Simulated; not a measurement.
## Electronic structure of H2O···CH4OSi in real space

```xyz
10

H    -1.8196    1.6056    1.0152
Si    1.5844    0.0084    0.0167
C     0.4179   -1.3166   -0.0654
H     0.8554   -2.3166   -0.1002
O    -0.8865   -1.3858    0.1542
H    -1.2785   -0.4851    0.1579
O    -1.7403    1.1944    0.1501
H     2.8229   -0.3428   -0.7157
H     1.0753    1.3712   -0.3140
H    -1.0310    1.6671   -0.2988
```

The product side of a reaction path; geometry: PBE0-D4/def2-TZVP.

Computed with RKS PBE0-D4/def2-TZVPP.

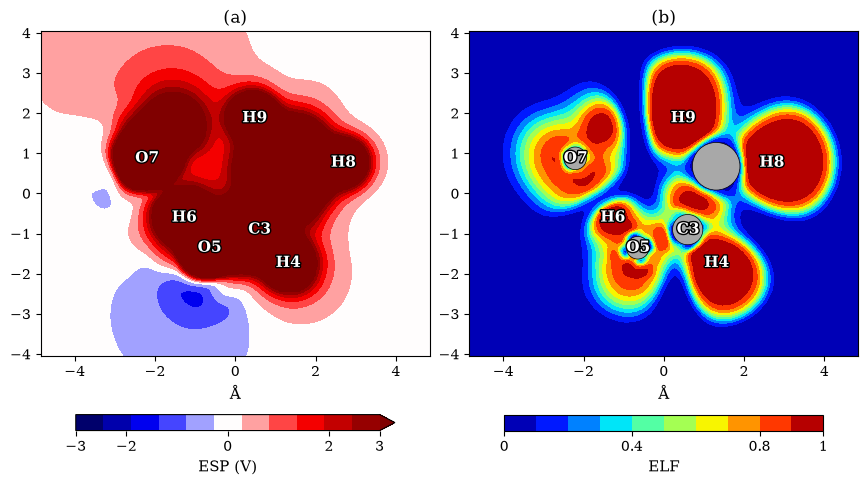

Figure 1. (a) electrostatic potential; (b) electron localisation function on the plane of atoms C3, O5 and H6. Grey discs cover the atomic cores in the ELF map.

Q: Interpret the plot.

A:
- The section cuts through C, H and O sites.
- O7···H6 (1.74 Å): the ELF dips to about 0.15 between them; a closed-shell contact with the geometry of a hydrogen bond.
- C–O (1.32 Å): the ELF peaks at about 0.85 between the atoms (a shared but strongly polarised pair).
- O–H (0.98 Å): the ELF climbs to about 1 towards the hydrogen, as it does in any bond to H: a covalent bond by its length.
- C–H (1.09 Å): the ELF climbs to about 1 towards the hydrogen (a covalent bond by its length).
- The ELF also peaks beside O5 and O7, away from the bonds: lone-pair regions.
- Outside the dense part of the complex the potential is most negative (−1.5 V) near O5.

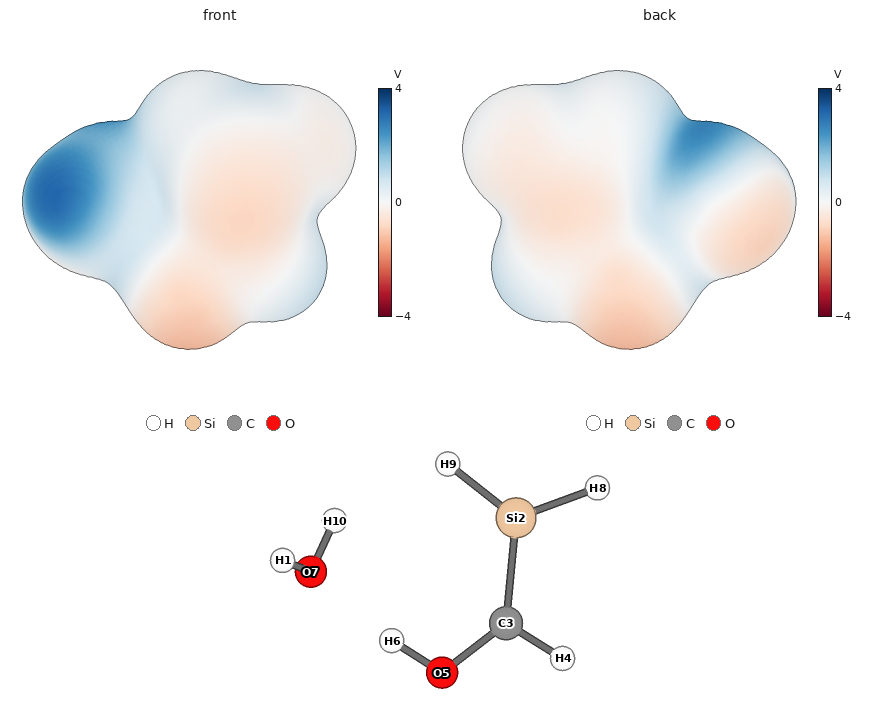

Figure 2. The molecular electrostatic potential painted on the density surface at 0.002 e/bohr³, seen from the front and from behind; red is negative and blue positive. The bare structure is drawn below in the same view.

Q: Where is the surface potential most negative and most positive?

A: The most negative region (about −1.2 V) lies over O5, the most positive (about +3.1 V) over H1. O5 is a likely acceptor of a hydrogen bond.

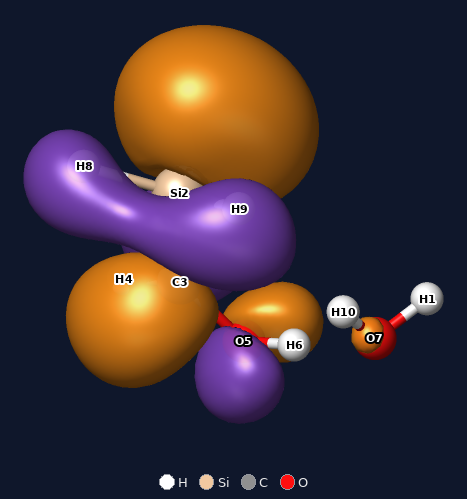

Figure 3. The LUMO at ±0.08 Å⁻³ᐟ² (orange and purple are the two phases), seen at an oblique angle.

Q: Where does this orbital lie, and at what energy?

A: It lies mainly on Si2 (about 40 %), C3 (about 30 %) and O5 (about 10 %). Its energy is −1.30 eV.

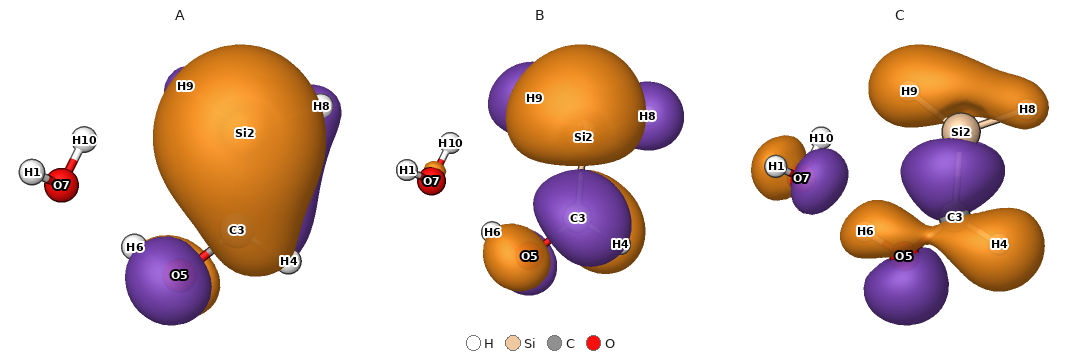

Figure 4. Three frontier orbitals at ±0.08 Å⁻³ᐟ² (orange and purple are the two phases), in no order.

Q: Which picture is the HOMO−1, the HOMO and the LUMO?

A: C is the HOMO−1 (−8.92 eV). It lies mainly on O5 (about 30 %), C3 (about 25 %), Si2 (about 20 %), H4 (about 10 %), O7 (about 5 %) and H9 (about 5 %). A is the HOMO (−5.66 eV). By Hirshfeld shares it lies mainly on Si2 (about 55 %), C3 (about 25 %) and O5 (about 15 %). B is the LUMO (−1.30 eV). By Hirshfeld shares it lies mainly on Si2 (about 40 %), C3 (about 30 %) and O5 (about 10 %).

Q: What is the HOMO–LUMO gap?

A: 4.36 eV between the orbital energies.

Cost: the PBE0-D4/def2-TZVPP run behind this (10 atoms in its input) needed 1.7 s of wall time on 4 threads of Arm Neoverse V2. Launch command: `dft run in.yaml --threads 4 --pin off --events-out ev --progress --plain --max-ram 9574MiB`. The host was shared, and the program was a development build.
